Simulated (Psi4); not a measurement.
**C$_{2}$Si: single-point calculation**

C$_{2}$Si (Silicon dicarbide), computed with FNO-CISD/cc-pVTZ, RHF (Psi4 1.11).

The atoms were displaced at random from an optimised geometry.

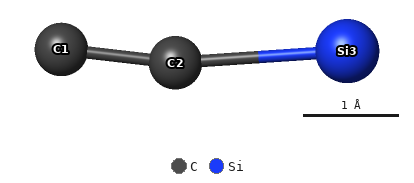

*The input geometry (ball-and-stick view, seen at a tilt; atoms are numbered from 1 in the order of the input).*

Bond lengths as drawn: C–C 1.21 Å and C–Si 1.81 Å.

### Input (job.py)
```python
import psi4

psi4.set_memory('1600 MB')
psi4.set_num_threads(1)
psi4.set_output_file('c2si.out', False)

geom = psi4.geometry("""
0 1
C     -1.016198     0.722982    -0.549274
C     -0.177799     0.008278    -0.049568
Si     1.279509    -0.801017     0.667745
""")

psi4.set_options(dict(reference='rhf', scf_type='df', freeze_core=True, occ_tolerance=1e-05))

e, wfn = psi4.energy("fno-cisd/cc-pVTZ", return_wfn=True)
print('E =', round(e, 9))
```

Machine: 1 thread of AMD EPYC (Zen 3), 192 GiB of memory available, shared host.

Command:
```bash
python job.py
```

### The program's output
```
Psi4 1.11 release

   => Loading Basis Set <=

    Name: CC-PVTZ
    Role: ORBITAL
    Keyword: BASIS

         ---------------------------------------------------------
                                   SCF
                              RHF Reference
                        1 Threads,   1525 MiB Core
         ---------------------------------------------------------

  ==> Geometry <==

    Molecular point group: cs
    Full point group: Cs

    Geometry (in Angstrom), charge = 0, multiplicity = 1:

       Center              X                  Y                   Z               Mass
    ------------   -----------------  -----------------  -----------------  -----------------
         C            1.184277754896     1.484797177238     0.000000000000    12.000000000000
         C            0.344753463763     0.613809380623     0.000000000000    12.000000000000
         SI          -0.655839539814    -0.900144576751     0.000000000000    27.976926534650

  Running in cs symmetry.

  Rotational constants: A =    114.18199  B =      0.20119  C =      0.20084 [cm^-1]
  Rotational constants: A = 3423089.82679  B =   6031.66947  C =   6021.06004 [MHz]
  Nuclear repulsion =   54.998704108434367

  Charge       = 0
  Multiplicity = 1
  Electrons    = 26
  Nalpha       = 13
  Nbeta        = 13

  ==> Algorithm <==

  SCF Algorithm Type is DF.
  DIIS enabled.
  MOM disabled.
  Fractional occupation disabled.
  Guess Type is SAD.
  Energy threshold   = 1.00e-08
  Density threshold  = 1.00e-08
  Integral threshold = 1.00e-12

  ==> Primary Basis <==

  Basis Set: CC-PVTZ
    Blend: CC-PVTZ
    Number of shells: 32
    Number of basis functions: 94
    Number of Cartesian functions: 109
    Spherical Harmonics?: true
    Max angular momentum: 3

   => Loading Basis Set <=

    Name: (CC-PVTZ AUX)
    Role: JKFIT
    Keyword: DF_BASIS_SCF

  ==> Integral Setup <==

  DFHelper Memory: AOs need 0.021 GiB; user supplied 1.118 GiB.
  SCF_SUBTYPE=INCORE selected. In-core MEM_DF algorithm will be used.
  Using in-core AOs.

  ==> MemDFJK: Density-Fitted J/K Matrices <==

    J tasked:                   Yes
    K tasked:                   Yes
    wK tasked:                   No
    Memory [MiB]:              1144
    Algorithm:                 Core
    Schwarz Cutoff:           1E-12
    Mask sparsity (%):       0.0000
    Fitting Condition:        1E-10

   => Auxiliary Basis Set <=

  Basis Set: (CC-PVTZ AUX)
    Blend: CC-PVTZ-JKFIT
    Number of shells: 87
    Number of basis functions: 279
    Number of Cartesian functions: 337
    Spherical Harmonics?: true
    Max angular momentum: 4

  Minimum eigenvalue in the overlap matrix is 4.3951505815E-04.
  Reciprocal condition number of the overlap matrix is 8.9961631079E-05.
    Using symmetric orthogonalization.

  ==> Pre-Iterations <==

  SCF Guess: Superposition of Atomic Densities via on-the-fly atomic UHF (no occupation information).

   -------------------------
    Irrep   Nso     Nmo
   -------------------------
     A'        63      63
     A"        31      31
   -------------------------
    Total      94      94
   -------------------------

  ==> Iterations <==

                           Total Energy        Delta E     RMS |[F,P]|

   @DF-RHF iter SAD:  -363.32763243279209   -3.63328e+02   0.00000e+00
   @DF-RHF iter   1:  -364.37297575016100   -1.04534e+00   6.42248e-03 ADIIS/DIIS
   @DF-RHF iter   2:  -364.38949768158204   -1.65219e-02   6.24055e-03 ADIIS/DIIS
   @DF-RHF iter   3:  -364.51529853505991   -1.25801e-01   5.38333e-04 ADIIS/DIIS
   @DF-RHF iter   4:  -364.51677547703628   -1.47694e-03   1.72072e-04 ADIIS/DIIS
   @DF-RHF iter   5:  -364.51692769042262   -1.52213e-04   6.17501e-05 DIIS
   @DF-RHF iter   6:  -364.51694740252049   -1.97121e-05   2.47574e-05 DIIS
   @DF-RHF iter   7:  -364.51695121041638   -3.80790e-06   6.80350e-06 DIIS
   @DF-RHF iter   8:  -364.51695191602664   -7.05610e-07   3.12617e-06 DIIS
   @DF-RHF iter   9:  -364.51695212007672   -2.04050e-07   9.31284e-07 DIIS
   @DF-RHF iter  10:  -364.51695213469509   -1.46184e-08   1.94062e-07 DIIS
   @DF-RHF iter  11:  -364.51695213510942   -4.14332e-10   5.05355e-08 DIIS
   @DF-RHF iter  12:  -364.51695213513671   -2.72848e-11   2.17876e-08 DIIS
   @DF-RHF iter  13:  -364.51695213514461   -7.90124e-12   1.02038e-08 DIIS
   @DF-RHF iter  14:  -364.51695213514824   -3.63798e-12   5.43080e-09 DIIS
  Energy and wave function converged.

  ==> Post-Iterations <==

    Orbital Energies [Eh]
    ---------------------

    Doubly Occupied:

       1Ap   -68.897164     2Ap   -11.231269     3Ap   -11.180737
       4Ap    -6.237155     1App   -4.338144     5Ap    -4.338141
       6Ap    -4.336249     7Ap    -1.011270     8Ap    -0.725484
       9Ap    -0.471609    10Ap    -0.405968     2App   -0.386237
      11Ap    -0.386154

    Virtual:

       3App   -0.025462    12Ap    -0.025060    13Ap     0.135923
      14Ap     0.200912     4App    0.208007    15Ap     0.233503
      16Ap     0.313294     5App    0.313310    17Ap     0.319489
      18Ap     0.353837     6App    0.355066    19Ap     0.381162
      20Ap     0.431407     7App    0.432594    21Ap     0.545536
       8App    0.550488    22Ap     0.632494     9App    0.646491
      23Ap     0.651047    24Ap     0.667402    25Ap     0.720301
      26Ap     0.799886    10App    0.799983    27Ap     0.898969
      28Ap     1.025453    11App    1.045060    29Ap     1.052805
      12App    1.067446    30Ap     1.081290    13App    1.123059
      31Ap     1.123402    14App    1.138395    32Ap     1.138400
      15App    1.181474    33Ap     1.186058    34Ap     1.325446
      16App    1.358919    35Ap     1.359333    36Ap     1.490287
      17App    1.492073    37Ap     1.602857    38Ap     1.703732
      18App    1.786958    39Ap     1.790995    40Ap     2.178667
      41Ap     2.322184    19App    2.353199    42Ap     2.358356
      43Ap     2.500005    20App    2.516646    44Ap     2.666622
      45Ap     2.693097    21App    2.696397    22App    2.840359
      46Ap     2.840415    47Ap     2.877106    23App    2.877588
      48Ap     2.916603    49Ap     3.230819    24App    3.230924
      50Ap     3.265851    25App    3.265967    51Ap     3.335818
      26App    3.360937    52Ap     3.361272    27App    3.432887
      53Ap     3.439247    54Ap     3.475819    28App    3.476134
      55Ap     3.747632    56Ap     3.875182    29App    3.963687
      57Ap     3.973199    30App    4.009544    58Ap     4.011312
      59Ap     4.811239    60Ap     5.124639    31App    5.172378
      61Ap     5.280216    62Ap     5.681245    63Ap    15.173657

    Final Occupation by Irrep:
             Ap   App
    DOCC [    11,    2 ]
    NA   [    11,    2 ]
    NB   [    11,    2 ]

  @DF-RHF Final Energy:  -364.51695213514824

   => Energetics <=

    Nuclear Repulsion Energy =             54.9987041084343673
    One-Electron Energy =                -611.1401525919211508
    Two-Electron Energy =                 191.6244963483385391
    Total Energy =                       -364.5169521351482445

Computation Completed

Properties will be evaluated at   0.000000,   0.000000,   0.000000 [a0]

Properties computed using the SCF density matrix

 Multipole Moments:

 ------------------------------------------------------------------------------------
     Multipole            Electronic (a.u.)      Nuclear  (a.u.)        Total (a.u.)
 ------------------------------------------------------------------------------------

 L = 1.  Multiply by 2.5417464519 to convert [e a0] to [Debye]
 Dipole X            :         -1.4509246           -0.0142981           -1.4652227
 Dipole Y            :         -1.9292562           -0.0196243           -1.9488805
 Dipole Z            :          0.0000000            0.0000000            0.0000000
 Magnitude           :                                                    2.4382397

 ------------------------------------------------------------------------------------

	total time  =          2 seconds =       0.03 minutes
 MINTS: Wrapper to libmints.

   Calculation information:
      Number of threads:                 1
      Number of atoms:                   3
      Number of AO shells:              32
      Number of SO shells:              32
      Number of primitives:            112
      Number of atomic orbitals:       109
      Number of basis functions:        94

      Number of irreps:                  2
      Integral cutoff                 1.00e-12
      Number of functions per irrep: [  63   31 ]

 OEINTS: Overlap, kinetic, potential, dipole, and quadrupole integrals
         stored in file 35.

      Computing two-electron integrals...done
      Computed 4905093 non-zero two-electron integrals.
        Stored in file 33.

        *******************************************************
        *                                                     *
        *               Frozen Natural Orbitals               *
        *                                                     *
        *******************************************************

        ==> Transform (OV|OV) integrals <==

	Presorting SO-basis two-electron integrals.
	Sorting File: SO Ints (nn|nn) nbuckets = 1
	Constructing frozen core operators
	Starting first half-transformation.
	Sorting half-transformed integrals.
	First half integral transformation complete.
	Starting second half-transformation.
	Two-electron integral transformation complete.

        ==> Build MP2 amplitudes, OPDM, and NOs <==

        OS MP2 correlation energy:            -0.277629226352
        SS MP2 correlation energy:            -0.087088209178
        MP2 correlation energy:               -0.364717435530
      * MP2 total energy:                   -364.881669570678

        Cutoff for significant NO occupancy: 1.000e-05

        No. virtuals per irrep (original):  [  52  29 ]
        No. virtuals per irrep (truncated): [  51  29 ]

        Retaining 80 of 81 virtual orbitals.

	total time  =          1 seconds =       0.02 minutes

        ==> Transform all two-electron integrals <==

	Presorting SO-basis two-electron integrals.
	Sorting File: SO Ints (nn|nn) nbuckets = 1
	Constructing frozen core operators
	Starting first half-transformation.
	Sorting half-transformed integrals.
	First half integral transformation complete.
	Starting second half-transformation.
	Two-electron integral transformation complete.

	total time  =          3 seconds =       0.05 minutes

        **********************************************************
        *                                                        *
        *                   CCSD Integral Sort                   *
        *                                                        *
        **********************************************************

        CC integral sort will use                    480.54 mb

        Number of (ab|cd) temporary files:                2
        Number of (ab|ci) temporary files:                3
        Starting temporary file number:                 270

        Initial sort........done.

        Sort (IJ|KL)........done.
        Sort (IJ|KA) 1/2....done.
        Sort (IJ|KA) 2/2....done.
        Sort (IA|JB)........done.
        Sort (IJ|AB)........done.
        Sort (IA|BC) 1/3....done.
        Sort (IA|BC) 2/3....done.
        Sort (IA|BC) 3/3....done.
        Sort (AB|CD) 1/2....done.
        Sort (AB|CD) 2/2....done.

	total time  =          1 seconds =       0.02 minutes

        *******************************************************
        *                                                     *
        *                        CISD                         *
        *      Singles Doubles Configuration Interaction      *
        *                                                     *
        *                                                     *
        *******************************************************

  ==> Input parameters <==

        Freeze core orbitals?                 yes
        Use frozen natural orbitals?          yes
        r_convergence:                  1.000e-07
        e_convergence:                  1.000e-06
        Number of DIIS vectors:                 8
        Number of frozen core orbitals:         7
        Number of active occupied orbitals:     6
        Number of active virtual orbitals:     80
        Number of frozen virtual orbitals:      1

  ==> Memory <==

        available memory =                           1525.88 mb
        minimum memory requirements for QCISD =         5.39 mb
        (T) algorithm:                                  3.66 mb (low-memory)
        memory requirements for QCISD(T) =              3.66 mb

  ==> Define tiling <==

        v(ab,cd) diagrams will be evaluated in   1 blocks.
        v(ab,ci) diagrams will be evaluated in   1 blocks over ov2.
        v(ab,ci) diagrams will be evaluated in   1 blocks over ov.

  Allocate cpu memory (    85.48 mb).....done.
  Initialize cpu memory..................done.

  Begin CISD iterations

   Iter  DIIS          Energy       d(Energy)          |d(T)|     time
      0   0 1   -0.3646461076   -0.3646461076    0.3657051645        0
      1   1 1   -0.3195127306    0.0451333770    0.0882512081        0
      2   2 1   -0.3364410119   -0.0169282813    0.0234038916        1
      3   3 1   -0.3374605793   -0.0010195674    0.0058177685        0
      4   4 1   -0.3375639458   -0.0001033665    0.0020401663        0
      5   5 1   -0.3375771086   -0.0000131628    0.0005587179        0
      6   6 1   -0.3375779637   -0.0000008551    0.0001964605        1
      7   7 1   -0.3375780944   -0.0000001307    0.0000790804        0
      8   8 1   -0.3375781158   -0.0000000214    0.0000301736        0
      9   8 2   -0.3375781191   -0.0000000033    0.0000108717        0
     10   8 3   -0.3375781195   -0.0000000004    0.0000045462        1
     11   8 4   -0.3375781196   -0.0000000001    0.0000018996        0
     12   8 5   -0.3375781196   -0.0000000000    0.0000005738        0
     13   8 6   -0.3375781196   -0.0000000000    0.0000001823        0
     14   8 7   -0.3375781196   -0.0000000000    0.0000000549        0

  CISD iterations converged!

  CISD variational energy:      -0.337578119608
  CISD transition energy:       -0.337578117566

        OS MP2 FNO correction:                  -0.000061012952
        SS MP2 FNO correction:                  -0.000010314983
        MP2 FNO correction:                     -0.000071327934

        OS SCS-MP2 correlation energy:          -0.333155071623
        SS SCS-MP2 correlation energy:          -0.029029403059
        SCS-MP2 correlation energy:             -0.362184474682
      * SCS-MP2 total energy:                 -364.879136609830

        OS MP2 correlation energy:              -0.277629226352
        SS MP2 correlation energy:              -0.087088209178
        MP2 correlation energy:                 -0.364717435530
      * MP2 total energy:                     -364.881669570678

        OS CISD correlation energy:             -0.268211255414
        SS CISD correlation energy:             -0.069438190086
        CISD correlation energy:                -0.337649447542
      * CISD total energy:                    -364.854601582690

  Total time for CISD iterations:       2.34 s (user)
                                        0.70 s (system)
                                           3 s (total)

  Time per iteration:                   0.17 s (user)
                                        0.05 s (system)
                                        0.21 s (total)

	total time  =          3 seconds =       0.05 minutes
```

### Standard output
```
E = -364.854601583
```

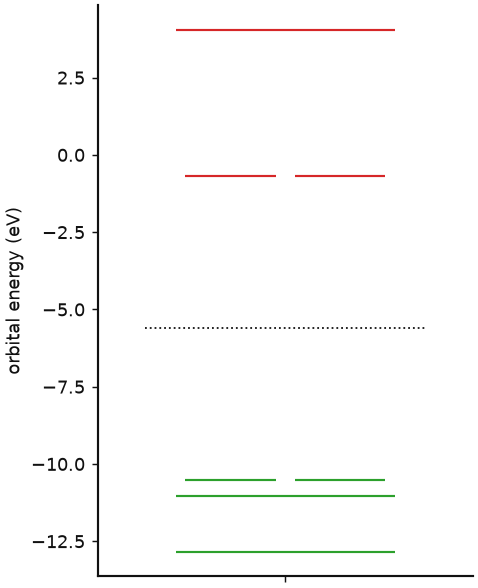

*Orbital energies near the frontier (SCF reference); the dotted line parts filled from empty levels, and levels within 0.02 eV of each other stand side by side.*

Highest filled −10.51 eV, lowest empty −0.69 eV, 9.82 eV apart.

### Key numbers

- outcome: converged
- total energy: −364.854602 hartree
- SCF energy: −364.516952 hartree
- MP2 energy: −364.881670 hartree
- correlation energy: −0.337649 hartree
- basis functions: 94
- HOMO of the SCF reference: −10.51 eV
- LUMO of the SCF reference: −0.69 eV
- wall time: 17 s
- peak memory: 0.38 GiB
